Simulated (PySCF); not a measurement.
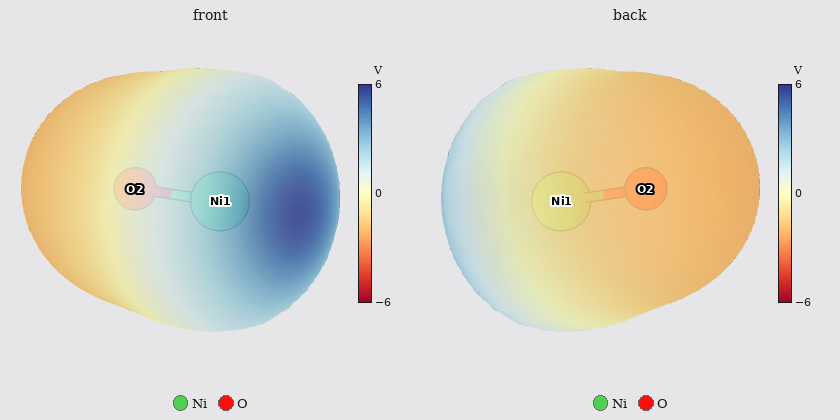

*NiO (triplet). The molecular electrostatic potential painted on the density surface at 0.002 e/bohr³, seen from the front and from behind; the colour scale runs from red (negative) to blue (positive).*

Level of theory: PBE0/def2-TZVP, non-relativistic Hamiltonian with scalar-relativistic core potentials where named, at a bond length of 1.617 Å in PySCF.

```xyz
2

Ni    0.0000    0.0000   -0.3498
O     0.0000    0.0000    1.2672
```

### Which sites attract a positive test charge, and which a negative one?

A positive charge is drawn to the negative regions and a negative charge to the positive ones. The most negative region (about −2.1 V) lies over O2, the most positive (about +5.6 V) over Ni1. O2 is a likely acceptor of a hydrogen bond.
